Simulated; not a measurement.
# CHAlFN: what the fields show

```xyz
5

N     2.0023   -1.0046    0.8548
C     1.0520   -0.5326    0.4418
Al   -0.5797    0.2884   -0.2180
F    -0.8710    0.1077   -1.8245
H    -1.5538    1.0675    0.7044
```

Level of theory: UHF/def2-SVP.

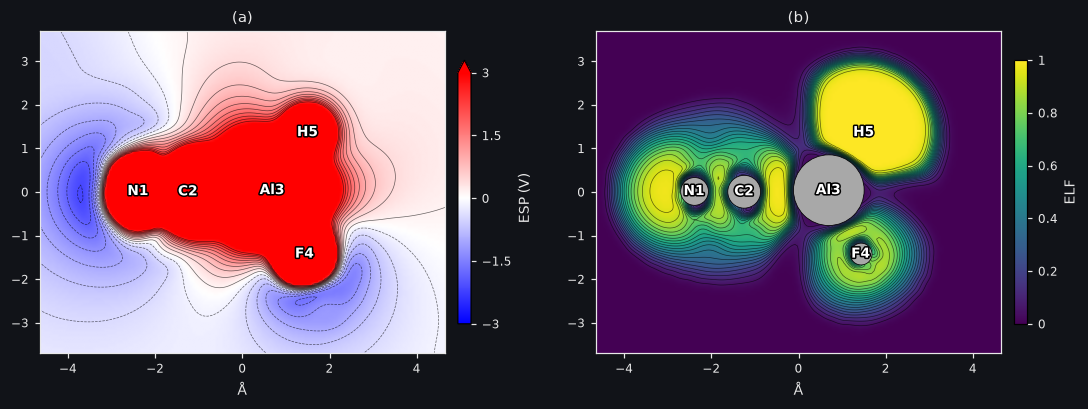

Figure 1. (a) molecular electrostatic potential; (b) electron localisation function on the molecular plane. Grey discs cover the atomic cores in the ELF map.

### Read the bonding off the picture.

The section cuts through N, C, Al, F and H sites.
C–N (1.14 Å): the ELF peaks at about 0.85 between the atoms; a short, multiple covalent bond.
Al–F (1.64 Å): the ELF peaks at about 0.90 in the valence shell of F, 0.5 Å from its nucleus, and is about 0.20 at the midpoint.
C–Al (1.94 Å): the ELF peaks at about 1 between the atoms, as expected for a polar covalent bond.
Al–H (1.55 Å): the ELF climbs to about 1 towards the hydrogen.
The ELF also peaks beside F4 and N1, away from the bonds: lone-pair regions.
In this plane, outside the dense part of the molecule, the potential is most negative (−2.2 V) near N1.

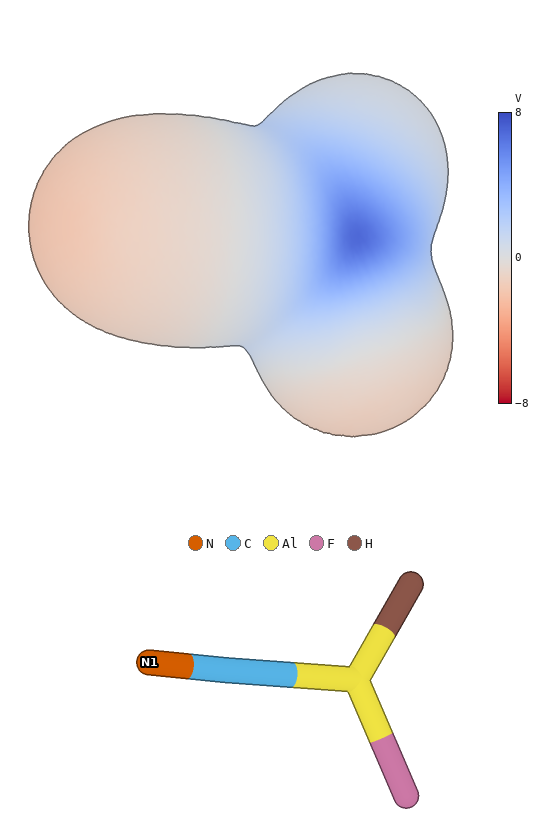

Figure 2. The electrostatic potential painted on the density surface at 0.002 e/bohr³, seen at a tilt; the colour scale runs from red (negative) to blue (positive). The bare structure is drawn below in the same view.

### Describe the electrostatic potential map.

The most negative region (about −1.7 V, or −39 kcal/mol for a unit charge) lies over N1, the most positive (about +6.7 V, or +155 kcal/mol for a unit charge) over Al3. N1 is a likely acceptor of a hydrogen bond.

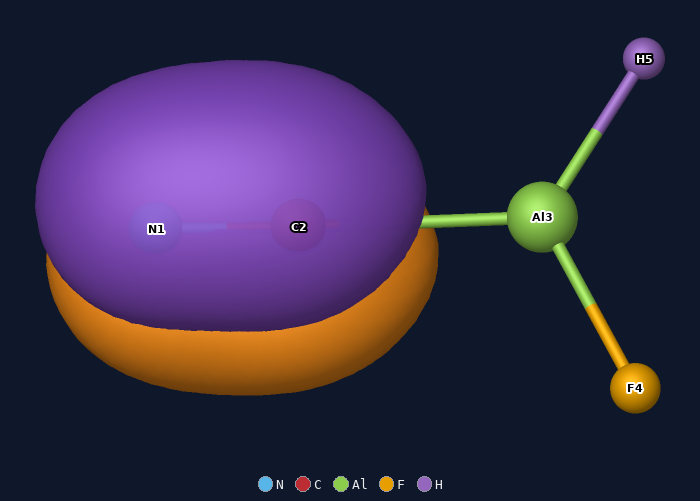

Figure 3. The HOMO−1 at ±0.1 Å⁻³ᐟ² (orange and purple are the two phases), seen at a tilt.

### Where does this orbital lie, and at what energy?

Its weight (Hirshfeld) is mainly on N1 (about 50 %) and C2 (about 45 %); it changes sign across the molecular plane (π type); π-bonding across N1–C2. Its energy is −13.41 eV.

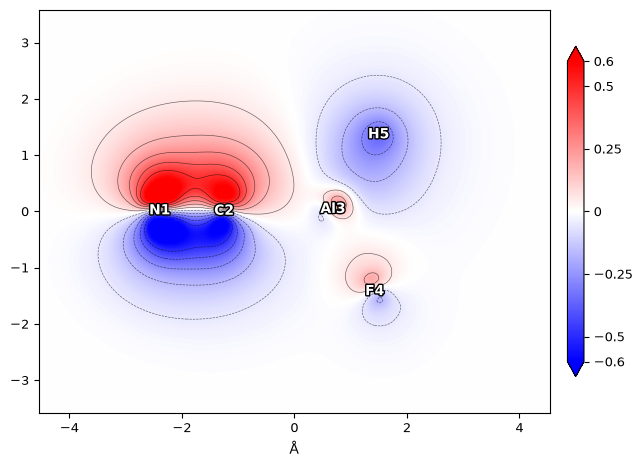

Figure 4. The HOMO on the molecular plane (values in Å⁻³ᐟ²; the overall sign is arbitrary).

### Where does this orbital lie, and at what energy?

Its weight (Hirshfeld) is mainly on N1 (about 45 %), C2 (about 40 %) and H5 (about 5 %); it is symmetric in the molecular plane (an in-plane orbital: σ, lone-pair or in-plane π type). Its energy is −13.32 eV.

Timing: the run behind this (5 atoms in its input) took 10 s of wall time on one thread of Arm Neoverse V2. The command was `dft run input.yaml --threads 1 --pin off --max-ram 2048MiB --backend cpu --events-out ev --progress --plain --runs-dir out`. The host was shared with other jobs. The program was a development build.
